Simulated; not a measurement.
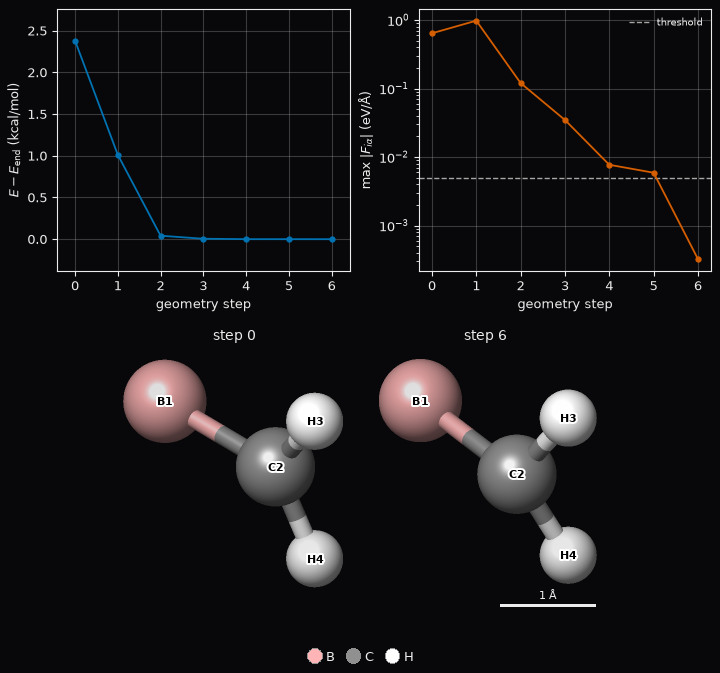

First and last geometry of a constrained relaxation of CH2B (multiplicity 2), with the history of the run. A ball-and-stick model, seen from a free direction.

Level of theory: UKS PBE0-D4/def2-TZVP.

Input
```yaml
crystal:
  periodic: [false, false, false]
  atoms:
    - {symbol: B, position_ang: [0.154037, -0.971637, 0.880814]}
    - {symbol: C, position_ang: [-0.033318, 0.210096, -0.190466]}
    - {symbol: H, position_ang: [0.550944, 1.123703, -0.136852]}
    - {symbol: H, position_ang: [-0.750156, 0.132929, -1.002311]}
basis:
  gaussian: {orbitals: def2-TZVP}
magnetization: {spin_polarized: true, initial_magnetization: 1}
hamiltonian: {xc: pbe0, dispersion: d4}
relax: {f_tol: 0.005, max_steps: 200, constraints: [{distance: [0, 1]}]}
```

### What do the curves and the structures tell?

It converged. The energy falls by 2.38 kcal/mol in 6 geometry steps. The largest force component goes from 0.64 to 0.00032 eV/Å. The largest move after the best rigid fit is that of C2, 0.16 Å. By element the largest moves are C 0.16 Å, H 0.06 Å, B 0.05 Å. Among the contacts that change: C2–H3 1.086 → 1.090 Å. Bond angles that change, for instance: B1–C2–H3 121.6° → 117.5°.

The run behind this (4 atoms in its input) took 7 s of wall time on 2 threads (processor not recorded). The program was a development build.
